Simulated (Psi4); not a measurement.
# SnH2ClO2 (SMILES [OH][Sn]([OH])[Cl]): UBP86/def2-TZVP (density fitting, core potential, sweep point 7)

What is the vertical ionisation energy of SnH2ClO2 at UBP86/def2-TZVP (density fitting, core potential, sweep point 7)? 

Program for the calculation: Psi4 1.11.

4 further runs of the same task are left out: 4 set aside as unsound or not needed. Runs told in other sessions of the task aren't counted.

### Step 1. The structure to begin with

The species is SnH2ClO2 (6 atoms), meant as a doublet with charge 0. SMILES: `[OH][Sn]([OH])[Cl]`. Geometry: relaxed at PBE0-D4/def2-TZVP. This is one conformer, not always the lowest.

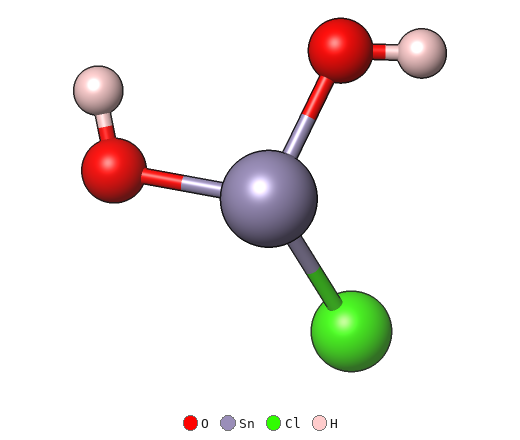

The structure, seen from a chosen angle (oxygen red, tin purple, chlorine green, hydrogen pink).

### Step 2. A single-point energy at UBP86/def2-TZVP (density fitting, core potential, sweep point 7)

Contents of input.in:

```
memory 1.6 GB

molecule {
  0 2
  O     -0.447400     1.400500    -0.158300
  Sn     0.371800    -0.318200    -0.659700
  O      1.256500    -0.847900     1.007700
  Cl    -1.328200    -1.877100    -1.106600
  H     -1.182700     1.666400    -0.718500
  H      1.372100    -0.087800     1.589200
  symmetry c1
}

set {
  basis                def2-TZVP
  reference            uks
  puream               true
  scf_type             df
  dft_radial_points    150
  dft_spherical_points 974
  maxiter              100
}

energy_value, wavefunction = energy('bp86', return_wfn=True)
```

On the command line:

```sh
$ psi4 -n 1 input.in input.out
```

input.out:

```text
[...]
    !!!  WARNING: ECP capability is in beta. Please check occupations closely.  !!!
[...]
  Running in c1 symmetry.
[...]
  Nuclear repulsion =  256.603148415413614
[...]
  Multiplicity = 2
[...]
  Nalpha       = 29
  Nbeta        = 28
[...]
    Number of basis functions: 161
[...]
 WARNING: Atomic UHF is not converging! Try casting from a smaller basis or call Rob at CCMST.
   -------------------------
[...]
   @DF-UKS iter   1:  -825.63074296163893   -7.12671e-01   8.92480e-03 DIIS/ADIIS
[...]
   @DF-UKS iter  12:  -826.46830588398689   -7.41454e-09   2.81010e-07 DIIS
[...]
   @S^2 Observed:                7.518588333E-01
[...]
    Orbital Energies [Eh]
    ---------------------
    Alpha Occupied:
       1A   -100.710345     2A    -18.787704     3A    -18.785956
       4A     -9.175525     5A     -6.996651     6A     -6.989496
       7A     -6.989220     8A     -4.931789     9A     -3.313834
      10A     -3.311173    11A     -3.309928    12A     -0.997982
      13A     -0.989279    14A     -0.977576    15A     -0.974490
      16A     -0.973760    17A     -0.908303    18A     -0.885781
      19A     -0.739337    20A     -0.499547    21A     -0.446152
      22A     -0.392936    23A     -0.333924    24A     -0.324192
      25A     -0.313270    26A     -0.292236    27A     -0.286201
      28A     -0.281197    29A     -0.223959
    Alpha Virtual:
[...]
  @DF-UKS Final Energy:  -826.46830588398689
   => Energetics <=
    Nuclear Repulsion Energy =            256.6031484154136137
    One-Electron Energy =               -1732.5578861949300062
    Two-Electron Energy =                 713.9584787113659559
    DFT Exchange-Correlation Energy =     -64.4720468158365208
    Empirical Dispersion Energy =           0.0000000000000000
    VV10 Nonlocal Energy =                  0.0000000000000000
    Total Energy =                       -826.4683058839868863
  UHF NO Occupations:
  HONO-2 :   27  A 1.9998691
  HONO-1 :   28  A 1.9994498
[...]
 Multipole Moments:
 ------------------------------------------------------------------------------------
     Multipole            Electronic (a.u.)      Nuclear  (a.u.)        Total (a.u.)
 ------------------------------------------------------------------------------------
 L = 1.  Multiply by 2.5417464519 to convert [e a0] to [Debye]
 Dipole X            :         21.2865069          -21.0470458            0.2394611
 Dipole Y            :          9.7408945           -8.9500208            0.7908737
 Dipole Z            :        -10.8464299           10.4396359           -0.4067940
 Magnitude           :                                                    0.9210343
[...]
```

It took 84 s on 1 thread of Intel Xeon Platinum 8259CL at 2.50GHz (Skylake/Cascade Lake), shared host; peak memory 1.3 GiB.

### Step 3. The singlet cation

Contents of clh2o2sn.dat:

```
memory 1600 MB

molecule {
  1 1
  O     -0.447400     1.400500    -0.158300
  Sn     0.371800    -0.318200    -0.659700
  O      1.256500    -0.847900     1.007700
  Cl    -1.328200    -1.877100    -1.106600
  H     -1.182700     1.666400    -0.718500
  H      1.372100    -0.087800     1.589200
  units angstrom
  symmetry c1
}

set globals {
  puream               true
  scf_type             df
  dft_radial_points    150
  dft_spherical_points 974
}

e_tot = energy('bp86/def2-TZVP')
print_variables()
```

On the command line:

```sh
$ psi4 clh2o2sn.dat clh2o2sn.out -n 1
```

clh2o2sn.out:

```text
[...]
    !!!  WARNING: ECP capability is in beta. Please check occupations closely.  !!!
[...]
  Running in c1 symmetry.
[...]
  Nuclear repulsion =  256.603148415413614
[...]
  Multiplicity = 1
[...]
  Nalpha       = 28
  Nbeta        = 28
[...]
    Number of basis functions: 161
[...]
 WARNING: Atomic UHF is not converging! Try casting from a smaller basis or call Rob at CCMST.
   -------------------------
[...]
   @DF-RKS iter   1:  -825.27774659654017   -3.59675e-01   8.70544e-03 DIIS/ADIIS
[...]
   @DF-RKS iter  12:  -826.13441252026746   -7.34416e-08   2.80897e-07 DIIS
[...]
    Orbital Energies [Eh]
    ---------------------
    Doubly Occupied:
       1A   -100.947616     2A    -19.024304     3A    -19.023711
       4A     -9.409986     5A     -7.233605     6A     -7.223035
       7A     -7.222332     8A     -5.192090     9A     -3.576049
      10A     -3.570116    11A     -3.568817    12A     -1.250276
      13A     -1.243824    14A     -1.236482    15A     -1.231853
      16A     -1.231053    17A     -1.134429    18A     -1.113148
      19A     -0.959803    20A     -0.725297    21A     -0.666168
      22A     -0.613776    23A     -0.553094    24A     -0.542790
      25A     -0.530384    26A     -0.506543    27A     -0.500592
      28A     -0.498354
[...]
  @DF-RKS Final Energy:  -826.13441252026746
   => Energetics <=
    Nuclear Repulsion Energy =            256.6031484154136137
    One-Electron Energy =               -1719.0089548653047586
    Two-Electron Energy =                 700.3986824469393468
    DFT Exchange-Correlation Energy =     -64.1272885173156766
    Empirical Dispersion Energy =           0.0000000000000000
    VV10 Nonlocal Energy =                  0.0000000000000000
    Total Energy =                       -826.1344125202674604
[...]
 Multipole Moments:
 ------------------------------------------------------------------------------------
     Multipole            Electronic (a.u.)      Nuclear  (a.u.)        Total (a.u.)
 ------------------------------------------------------------------------------------
 L = 1.  Multiply by 2.5417464519 to convert [e a0] to [Debye]
 Dipole X            :         21.2811019          -21.0470458            0.2340561
 Dipole Y            :          9.7475955           -8.9500208            0.7975747
 Dipole Z            :        -10.9247138           10.4396359           -0.4850779
 Magnitude           :                                                    0.9623971
[...]
```

Wall time 60 s (1 thread of Intel Xeon Platinum 8259CL at 2.50GHz (Skylake/Cascade Lake), shared host); peak memory 1.3 GiB.

### Step 4. Results

Level: UBP86/def2-TZVP (density fitting, core potential, sweep point 7).

| quantity | value |
| --- | --- |
| doublet SnH2ClO2: total energy | -826.46831 Eh |
| doublet SnH2ClO2: dipole moment | 2.34 D |
| doublet SnH2ClO2: HOMO energy (highest over α and β) | -6.09 eV |
| doublet SnH2ClO2: LUMO energy (lowest over α and β) | -5.28 eV |
| doublet SnH2ClO2: ⟨S²⟩ | 0.752 |
| singlet cation: total energy | -826.13441 Eh |
| singlet cation: HOMO energy | -13.56 eV |
| singlet cation: LUMO energy | -12.07 eV |
| singlet cation: HOMO–LUMO gap | 1.50 eV |
| vertical ionisation energy (to the singlet cation) | 9.086 eV |

Removing an electron at fixed nuclei costs 9.09 eV (210 kcal/mol). Only the singlet of the ionised species was computed; a triplet could lie lower.
